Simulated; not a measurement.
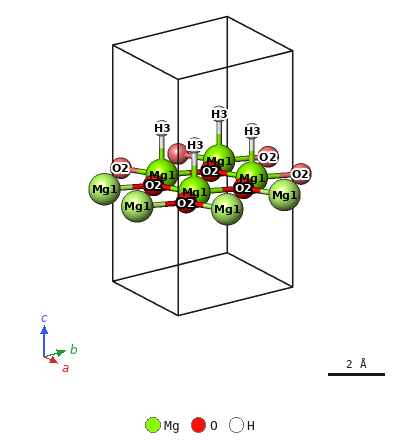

Figure 1. The structure as given in the input (ball-and-stick view of the 2 × 2 repeat of the cell, with the vacuum cut short, seen slightly off an axis; neighbours outside the cell are drawn fainter; atoms are numbered from 1 in the order of the input).

Geometry relaxation, with input and output: MgHO (part 1 of 2)

- system: MgHO (slab, 3 atoms in the cell)
- method: DFT PBE+D3(BJ), scalar-relativistic, plane waves, PAW, PAW set soft_1, spin-polarised

The input holds or restrains some coordinates. Figures and captions count atoms from 1; the log counts them from 0 in places.

The program's output
```
Engine: dft, aarch64-unknown-linux-gnu
Pseudopotentials: kind: paw
Pseudopotential: Mg, paw, valence charge 10, recommended cutoff 420 eV (normal), [file]
Pseudopotential: O, paw, valence charge 6, recommended cutoff 420 eV (normal), [file]
Pseudopotential: H, paw, valence charge 1, recommended cutoff 420 eV (normal), [file]
Functional definition: PBE
  parameter kappa = 0.804
  parameter beta = 0.06672455060314922
  exchange = pbe_x(kappa = kappa, mu = beta*pi^2/3)
  correlation = pbe_c(beta = beta)
Crystal: 3 atoms, lattice volume = 145.695 Å³
Basis set: ecut = 420 eV, 2907 PW (Γ), exchange–correlation on 48×48×216 points (8 copies of the dense FFT grid, shifted against one another)
Bands: 13, of which v1, the nominal top of the filled ones, is band 9 counted from 1 (8 counted from 0)
Symmetry: 6 space group operations
k-points: 12 of 81 (time reversal used)
Non-local potential: Mg, projectors of the file, l = 0: 3, l = 1: 2, l = 2: 1
Non-local potential: O, projectors of the file, l = 0: 2, l = 1: 2, l = 2: 1
Non-local potential: H, projectors of the file, l = 0: 2, l = 1: 1
PAW form: soft (Blöchl's): semilocal exchange-correlation on the pseudo side does not see the compensation charge
PAW one-centre angular grid: Mg, 110 points (default); XC on 64 Gauss nodes
PAW one-centre angular grid: O, 110 points (default); XC on 64 Gauss nodes
PAW one-centre angular grid: H, 110 points (default); XC on 64 Gauss nodes
Initial density: superposition of atomic densities (neutral atoms: chi_scale 0, normalization atom)
Starting moments: Σ|m| = 1 μB on 1 of 3 sites
Initial wavefunctions: pseudopotential atomic-orbital guess
Functional: x = pbe(κ = 0.804, μ = 0.2195149727645171), c = pbe(β = 0.06672455060314922)
SCF iter   1: F=—  HF=-2509.848150 eV  |F-HF|=—  |Δ(HF+E_count)|=         —  Δρ=4.11e-2 (↑4.11e-2 ↓3.73e-2)  dr2=1.09e1  dr2_m=2.00e-2  M=1.000 μB ∫|m|=1.006 μB  β_m=1.00  ethr=3.10e-3  p=0.000 e·Å  D=1.48e-6 V/Å  ΔV_dip=-0.00 eV  dr2_dipole=3.47e-3  V_vac-E_F(+/−)=8.57/8.57 eV  ⟨swp⟩=6.4  Hψ=2108  notcnv=0
efield: sawtooth ramp at fractional position 0.7935 (placed from the atoms, in the widest stretch of the axis that holds none; the zero of the levels goes with the place), width 0.0400; the density the first Hamiltonian is built on has a dipole p = 0.000 e·Å; the dipole correction subtracts the counter field D = 1.48e-6 V/Å, which shifts the + side's vacuum level by -0.00 eV against the − side's; the planar-averaged density in the ramp window peaks in size at 7.8e-6 e/Å³
preconditioner: auto → none  [insulator: Δε(μ)=2.006 eV  Ē_g=12.251 eV  σ=0.050 eV  W_gap=1.00  n_scr=8 (ndim 8)  ℏωp=8.1 eV  f_vac=0.654  D(μ)=0.00/eV (n_scr^D=0)  ε∞_Penn≈1.4]
SCF iter   2: F=—  HF=-2506.808360 eV  |F-HF|=—  |Δ(HF+E_count)|=    3.04e0  Δρ=1.18e-2 (↑1.03e-2 ↓1.18e-2)  dr2=4.63e-1  dr2_m=1.65e-2  M=1.000 μB ∫|m|=1.019 μB  β_m=1.00  ethr=3.10e-3  p=0.022 e·Å  D=2.78e-2 V/Å  ΔV_dip=-0.43 eV  dr2_dipole=7.86e-3  V_vac-E_F(+/−)=6.04/6.47 eV  ⟨swp⟩=3.1  Hψ=842  notcnv=0  defer=12  κ⁻¹=1.0e0(r=1)
SCF iter   3: F=—  HF=-2506.818969 eV  |F-HF|=—  |Δ(HF+E_count)|=   1.06e-2  Δρ=9.31e-3 (↑7.56e-3 ↓9.31e-3)  dr2=2.23e-1  dr2_m=5.91e-3  M=1.000 μB ∫|m|=1.029 μB  β_m=0.30  ethr=2.73e-3  p=-0.012 e·Å  D=-1.51e-2 V/Å  ΔV_dip=0.23 eV  dr2_dipole=1.11e-2  V_vac-E_F(+/−)=6.02/5.78 eV  ⟨swp⟩=2.5  Hψ=579  notcnv=0  defer=12  κ⁻¹=7.3e-3(r=2)
SCF iter   4: F=—  HF=-2506.823431 eV  |F-HF|=—  |Δ(HF+E_count)|=   4.46e-3  Δρ=3.48e-3 (↑3.48e-3 ↓3.25e-3)  dr2=1.45e-1  dr2_m=6.15e-4  M=1.000 μB ∫|m|=1.024 μB  β_m=1.00  ethr=1.31e-3  p=-0.097 e·Å  D=-1.21e-1 V/Å  ΔV_dip=1.87 eV  dr2_dipole=1.22e-2  V_vac-E_F(+/−)=6.47/4.60 eV  ⟨swp⟩=3.4  Hψ=667  notcnv=0  defer=12  κ⁻¹=5.6e-3(r=3)
SCF iter   5: F=—  HF=-2506.801306 eV  |F-HF|=—  |Δ(HF+E_count)|=   2.21e-2  Δρ=2.09e-3 (↑2.09e-3 ↓1.21e-3)  dr2=3.75e-2  dr2_m=4.58e-4  M=1.000 μB ∫|m|=1.026 μB  β_m=0.30  ethr=8.54e-4  p=-0.083 e·Å  D=-1.03e-1 V/Å  ΔV_dip=1.60 eV  dr2_dipole=4.44e-3  V_vac-E_F(+/−)=6.11/4.51 eV  ⟨swp⟩=2.1  Hψ=489  notcnv=0  defer=12  κ⁻¹=2.7e-4(r=4)
SCF iter   6: F=—  HF=-2506.799745 eV  |F-HF|=—  |Δ(HF+E_count)|=   1.56e-3  Δρ=2.61e-3 (↑7.32e-4 ↓2.61e-3)  dr2=1.33e-2  dr2_m=3.45e-3  M=1.000 μB ∫|m|=1.029 μB  β_m=0.30  ethr=2.21e-4  p=-0.051 e·Å  D=-6.31e-2 V/Å  ΔV_dip=0.98 eV  dr2_dipole=2.08e-3  V_vac-E_F(+/−)=5.71/4.73 eV  ⟨swp⟩=3.4  Hψ=554  notcnv=0  defer=12  κ⁻¹=4.1e-6(r=5)
SCF iter   7: F=—  HF=-2506.799679 eV  |F-HF|=—  |Δ(HF+E_count)|=   6.59e-5  Δρ=1.11e-3 (↑1.11e-3 ↓4.74e-4)  dr2=1.38e-3  dr2_m=7.70e-4  M=1.000 μB ∫|m|=1.029 μB  β_m=1.00  ethr=7.82e-5  p=-0.074 e·Å  D=-9.20e-2 V/Å  ΔV_dip=1.43 eV  dr2_dipole=2.54e-4  V_vac-E_F(+/−)=5.97/4.54 eV  ⟨swp⟩=2.6  Hψ=617  notcnv=0  defer=12  κ⁻¹=1.1e-6(r=6)
SCF iter   8: F=—  HF=-2506.800406 eV  |F-HF|=—  |Δ(HF+E_count)|=   7.27e-4  Δρ=6.44e-4 (↑2.75e-4 ↓6.44e-4)  dr2=6.06e-4  dr2_m=2.75e-4  M=1.000 μB ∫|m|=1.031 μB  β_m=0.30  ethr=8.10e-6  p=-0.068 e·Å  D=-8.44e-2 V/Å  ΔV_dip=1.31 eV  dr2_dipole=1.04e-4  V_vac-E_F(+/−)=5.95/4.64 eV  ⟨swp⟩=2.0  Hψ=443  notcnv=0  defer=12  κ⁻¹=2.0e-7(r=7)
SCF iter   9: F=—  HF=-2506.800841 eV  |F-HF|=—  |Δ(HF+E_count)|=   4.35e-4  Δρ=6.43e-4 (↑1.35e-4 ↓6.43e-4)  dr2=6.88e-4  dr2_m=1.92e-4  M=1.000 μB ∫|m|=1.031 μB  β_m=1.20  ethr=3.57e-6  p=-0.069 e·Å  D=-8.60e-2 V/Å  ΔV_dip=1.33 eV  dr2_dipole=8.88e-5  V_vac-E_F(+/−)=5.97/4.64 eV  ⟨swp⟩=1.3  Hψ=315  notcnv=0  defer=12
Mixer restart at iter 9: flushing history
spin-set hold released at iteration 9 (site moments contracting): the magnetisation degrees of freedom join the quasi-Newton model from the next iteration; the mixer history was flushed
SCF iter  10: F=—  HF=-2506.800844 eV  |F-HF|=—  |Δ(HF+E_count)|=   3.57e-6  Δρ=8.37e-5 (↑8.37e-5 ↓4.34e-5)  dr2=3.55e-5  dr2_m=1.63e-6  M=1.000 μB ∫|m|=1.032 μB  β_m=1.20  ethr=3.57e-6  p=-0.073 e·Å  D=-9.05e-2 V/Å  ΔV_dip=1.40 eV  dr2_dipole=6.58e-6  V_vac-E_F(+/−)=6.03/4.62 eV  ⟨swp⟩=2.0  Hψ=396  notcnv=0  defer=12  κ⁻¹=1.0e0(r=1)
density mixer auto → broyden: gapped, with few screened modes (density of states about μ 0.39 of a free-electron gas's, 8 screened modes)
SCF iter  11: F=—  HF=-2506.800997 eV  |F-HF|=—  |Δ(HF+E_count)|=   1.52e-4  Δρ=4.45e-5 (↑4.45e-5 ↓4.30e-5)  dr2=1.05e-5  dr2_m=2.72e-7  M=1.000 μB ∫|m|=1.032 μB  β_m=1.20  ethr=9.19e-8  p=-0.074 e·Å  D=-9.18e-2 V/Å  ΔV_dip=1.42 eV  dr2_dipole=5.93e-7  V_vac-E_F(+/−)=6.04/4.61 eV  ⟨swp⟩=10.0  Hψ=1986  notcnv=0  κ⁻¹=4.0e-2(r=2)
SCF iter  12: F=—  HF=-2506.801060 eV  |F-HF|=—  |Δ(HF+E_count)|=   6.37e-5  Δρ=4.11e-5 (↑2.29e-5 ↓4.11e-5)  dr2=3.85e-6  dr2_m=6.63e-7  M=1.000 μB ∫|m|=1.032 μB  β_m=1.20  ethr=6.20e-8  p=-0.074 e·Å  D=-9.13e-2 V/Å  ΔV_dip=1.42 eV  dr2_dipole=3.09e-7  V_vac-E_F(+/−)=6.03/4.61 eV  ⟨swp⟩=6.0  Hψ=1373  notcnv=0  κ⁻¹=1.0e-3(r=3)
SCF iter  13: F=-2506.801148 eV  HF=-2506.801139 eV  |F-HF|=8.84e-6  |Δ(HF+E_count)|=   7.90e-5  Δρ=9.64e-6 (↑9.64e-6 ↓9.43e-6)  dr2=2.66e-7  dr2_m=1.86e-8  M=1.000 μB ∫|m|=1.032 μB  ethr=2.27e-8  p=-0.074 e·Å  D=-9.19e-2 V/Å  ΔV_dip=1.42 eV  dr2_dipole=1.60e-9  V_vac-E_F(+/−)=6.04/4.61 eV  ⟨swp⟩=6.6  Hψ=1449  notcnv=0
SCF 1 converged in 13 iterations: F = -2506.801148 eV  dr2 = 2.66e-7
  greatest PAW one-centre occupation: 1.000 electrons in one spin orbital (limit 2), on the Mg atom at site 0 (counted from 0), in its partial waves of l = 1
relax step   1: F+E_penalty+E_count = -2506.80114811 eV  Δ(F+E_penalty+E_count) = +0.000e0 eV  max|allowed force component| = 1.528e0 eV/Å  Δτ_max = 0.0000 Å  (13 SCF iters, dr2 threshold 1.56e-5 eV, accepted)
Initial density: handed on by an earlier stage of this run
Starting moments: Σ|m| = 1 μB on 1 of 3 sites; this step starts from the density that it was given
Initial wavefunctions: those handed on with the density
iter 1 solved again at ethr=2.24e-4 eV; its pass at ethr=3.10e-3 eV (dr2=3.81e-2 eV) is discarded
SCF iter   1: F=—  HF=-2506.982507 eV  |F-HF|=—  |Δ(HF+E_count)|=         —  Δρ=3.14e-3 (↑2.12e-3 ↓3.14e-3)  dr2=3.57e-2  dr2_m=2.82e-3  M=1.000 μB ∫|m|=1.036 μB  β_m=1.20  ethr=2.24e-4  p=-0.074 e·Å  D=-9.19e-2 V/Å  ΔV_dip=1.42 eV  dr2_dipole=2.17e-3  V_vac-E_F(+/−)=6.01/4.58 eV  ⟨swp⟩=1.0  Hψ=1601  notcnv=0  defer=12
efield: sawtooth ramp at fractional position 0.7935 (handed on by an earlier solve), width 0.0400; the density the first Hamiltonian is built on has a dipole p = -0.074 e·Å; the dipole correction subtracts the counter field D = -9.19e-2 V/Å, which shifts the + side's vacuum level by +1.42 eV against the − side's; the planar-averaged density in the ramp window peaks in size at 8.5e-6 e/Å³
preconditioner: auto → none  [insulator: Δε(μ)=1.347 eV  Ē_g=11.580 eV  σ=0.050 eV  W_gap=1.00  n_scr=8 (ndim 8)  ℏωp=9.2 eV  f_vac=0.689  D(μ)=0.00/eV (n_scr^D=0)  ε∞_Penn≈1.6]
SCF iter   2: F=—  HF=-2506.976843 eV  |F-HF|=—  |Δ(HF+E_count)|=   5.66e-3  Δρ=1.44e-3 (↑1.44e-3 ↓1.41e-3)  dr2=7.42e-3  dr2_m=9.08e-5  M=1.000 μB ∫|m|=1.031 μB  β_m=1.20  ethr=2.10e-4  p=-0.056 e·Å  D=-6.99e-2 V/Å  ΔV_dip=1.08 eV  dr2_dipole=1.52e-5  V_vac-E_F(+/−)=5.77/4.69 eV  ⟨swp⟩=2.3  Hψ=495  notcnv=0  defer=12  κ⁻¹=1.0e0(r=1)
density mixer auto → broyden: gapped, with few screened modes (density of states about μ 0.36 of a free-electron gas's, 8 screened modes)
SCF iter   3: F=—  HF=-2506.979489 eV  |F-HF|=—  |Δ(HF+E_count)|=   2.65e-3  Δρ=9.55e-4 (↑8.74e-4 ↓9.55e-4)  dr2=3.05e-3  dr2_m=2.45e-5  M=1.000 μB ∫|m|=1.032 μB  β_m=1.20  ethr=4.36e-5  p=-0.055 e·Å  D=-6.78e-2 V/Å  ΔV_dip=1.05 eV  dr2_dipole=1.10e-4  V_vac-E_F(+/−)=5.79/4.73 eV  ⟨swp⟩=1.5  Hψ=418  notcnv=0  defer=12  κ⁻¹=5.3e-2(r=2)
SCF iter   4: F=—  HF=-2506.982949 eV  |F-HF|=—  |Δ(HF+E_count)|=   3.46e-3  Δρ=5.42e-4 (↑3.61e-4 ↓5.42e-4)  dr2=7.98e-4  dr2_m=3.29e-5  M=1.000 μB ∫|m|=1.031 μB  β_m=1.20  ethr=1.79e-5  p=-0.062 e·Å  D=-7.71e-2 V/Å  ΔV_dip=1.19 eV  dr2_dipole=2.38e-5  V_vac-E_F(+/−)=5.90/4.70 eV  ⟨swp⟩=2.0  Hψ=473  notcnv=0  defer=12  κ⁻¹=2.3e-2(r=3)
SCF iter   5: F=—  HF=-2506.984222 eV  |F-HF|=—  |Δ(HF+E_count)|=   1.27e-3  Δρ=1.20e-4 (↑9.78e-5 ↓1.20e-4)  dr2=3.88e-5  dr2_m=1.06e-6  M=1.000 μB ∫|m|=1.031 μB  β_m=1.20  ethr=4.69e-6  p=-0.061 e·Å  D=-7.57e-2 V/Å  ΔV_dip=1.17 eV  dr2_dipole=3.20e-7  V_vac-E_F(+/−)=5.89/4.71 eV  ⟨swp⟩=2.0  Hψ=436  notcnv=0  defer=12  κ⁻¹=1.6e-3(r=4)
SCF iter   6: F=-2506.984278 eV  HF=-2506.984269 eV  |F-HF|=9.42e-6  |Δ(HF+E_count)|=   4.73e-5  Δρ=5.44e-5 (↑4.99e-5 ↓5.44e-5)  dr2=7.88e-6  dr2_m=5.02e-8  M=1.000 μB ∫|m|=1.031 μB  ethr=2.28e-7  p=-0.061 e·Å  D=-7.60e-2 V/Å  ΔV_dip=1.18 eV  dr2_dipole=1.58e-7  V_vac-E_F(+/−)=5.89/4.71 eV  ⟨swp⟩=8.3  Hψ=1535  notcnv=0
SCF 2 converged in 6 iterations: F = -2506.984278 eV  dr2 = 7.88e-6
relax step   2: F+E_penalty+E_count = -2506.98427847 eV  Δ(F+E_penalty+E_count) = -1.831e-1 eV  max|allowed force component| = 6.345e-1 eV/Å  Δτ_max = 0.1785 Å  (6 SCF iters, dr2 threshold 1.00e-4 eV, accepted)
SCF iter   1: F=—  HF=-2507.062181 eV  |F-HF|=—  |Δ(HF+E_count)|=         —  Δρ=2.84e-3 (↑2.00e-3 ↓2.84e-3)  dr2=2.82e-2  dr2_m=2.86e-3  M=1.000 μB ∫|m|=1.035 μB  β_m=1.20  ethr=2.51e-3  p=-0.061 e·Å  D=-7.60e-2 V/Å  ΔV_dip=1.18 eV  dr2_dipole=1.59e-3  V_vac-E_F(+/−)=5.82/4.64 eV  ⟨swp⟩=3.5  Hψ=1096  notcnv=0
efield: sawtooth ramp at fractional position 0.7935 (handed on by an earlier solve), width 0.0400; the density the first Hamiltonian is built on has a dipole p = -0.061 e·Å; the dipole correction subtracts the counter field D = -7.60e-2 V/Å, which shifts the + side's vacuum level by +1.18 eV against the − side's; the planar-averaged density in the ramp window peaks in size at 5.1e-6 e/Å³
preconditioner: auto → none  [insulator: Δε(μ)=1.358 eV  Ē_g=11.495 eV  σ=0.050 eV  W_gap=1.00  n_scr=8 (ndim 8)  ℏωp=9.2 eV  f_vac=0.677  D(μ)=0.00/eV (n_scr^D=0)  ε∞_Penn≈1.6]
SCF iter   2: F=—  HF=-2507.059679 eV  |F-HF|=—  |Δ(HF+E_count)|=   2.50e-3  Δρ=1.26e-3 (↑1.26e-3 ↓1.26e-3)  dr2=6.38e-3  dr2_m=4.05e-5  M=1.000 μB ∫|m|=1.030 μB  β_m=1.20  ethr=1.66e-4  p=-0.046 e·Å  D=-5.71e-2 V/Å  ΔV_dip=0.89 eV  dr2_dipole=8.42e-5  V_vac-E_F(+/−)=5.57/4.69 eV  ⟨swp⟩=2.2  Hψ=658  notcnv=0  defer=12  κ⁻¹=1.0e0(r=1)
density mixer auto → broyden: gapped, with few screened modes (density of states about μ 0.31 of a free-electron gas's, 8 screened modes)
SCF iter   3: F=—  HF=-2507.059924 eV  |F-HF|=—  |Δ(HF+E_count)|=   2.44e-4  Δρ=8.07e-4 (↑7.86e-4 ↓8.07e-4)  dr2=2.38e-3  dr2_m=5.90e-6  M=1.000 μB ∫|m|=1.030 μB  β_m=1.20  ethr=3.75e-5  p=-0.042 e·Å  D=-5.22e-2 V/Å  ΔV_dip=0.81 eV  dr2_dipole=2.92e-5  V_vac-E_F(+/−)=5.56/4.75 eV  ⟨swp⟩=1.5  Hψ=352  notcnv=0  defer=12  κ⁻¹=7.2e-2(r=2)
SCF iter   4: F=—  HF=-2507.063556 eV  |F-HF|=—  |Δ(HF+E_count)|=   3.63e-3  Δρ=4.11e-4 (↑3.27e-4 ↓4.11e-4)  dr2=4.78e-4  dr2_m=5.73e-6  M=1.000 μB ∫|m|=1.030 μB  β_m=1.20  ethr=1.40e-5  p=-0.046 e·Å  D=-5.65e-2 V/Å  ΔV_dip=0.88 eV  dr2_dipole=9.24e-8  V_vac-E_F(+/−)=5.62/4.74 eV  ⟨swp⟩=2.0  Hψ=430  notcnv=0  defer=12  κ⁻¹=2.1e-2(r=3)
SCF iter   5: F=—  HF=-2507.065396 eV  |F-HF|=—  |Δ(HF+E_count)|=   1.84e-3  Δρ=9.88e-5 (↑7.40e-5 ↓9.88e-5)  dr2=3.15e-5  dr2_m=5.09e-7  M=1.000 μB ∫|m|=1.029 μB  β_m=1.20  ethr=2.81e-6  p=-0.046 e·Å  D=-5.75e-2 V/Å  ΔV_dip=0.89 eV  dr2_dipole=9.12e-7  V_vac-E_F(+/−)=5.64/4.75 eV  ⟨swp⟩=2.0  Hψ=435  notcnv=0  defer=12  κ⁻¹=1.2e-3(r=4)
SCF iter   6: F=-2507.065436 eV  HF=-2507.065429 eV  |F-HF|=6.18e-6  |Δ(HF+E_count)|=   3.35e-5  Δρ=4.04e-5 (↑4.00e-5 ↓4.04e-5)  dr2=5.24e-6  dr2_m=2.80e-8  M=1.000 μB ∫|m|=1.029 μB  ethr=1.48e-7  p=-0.047 e·Å  D=-5.82e-2 V/Å  ΔV_dip=0.90 eV  dr2_dipole=3.36e-7  V_vac-E_F(+/−)=5.65/4.74 eV  ⟨swp⟩=8.6  Hψ=1592  notcnv=0
SCF 3 converged in 6 iterations: F = -2507.065436 eV  dr2 = 5.24e-6
relax step   3: F+E_penalty+E_count = -2507.06543566 eV  Δ(F+E_penalty+E_count) = -8.116e-2 eV  max|allowed force component| = 2.668e-1 eV/Å  Δτ_max = 0.1950 Å  (6 SCF iters, dr2 threshold 2.52e-5 eV, accepted)
```

A run of the PBE+D3(BJ) relaxation behind this (3 atoms in its input) took 27 s of wall time on one thread of Arm Neoverse V1, with a peak memory of 0.37 GiB. Command: `dft run input.yaml --threads 1 --pin off --max-ram 3072MiB --backend cpu --events-out ev --progress --plain --runs-dir out`. The host was shared with other jobs. The program was a development build.
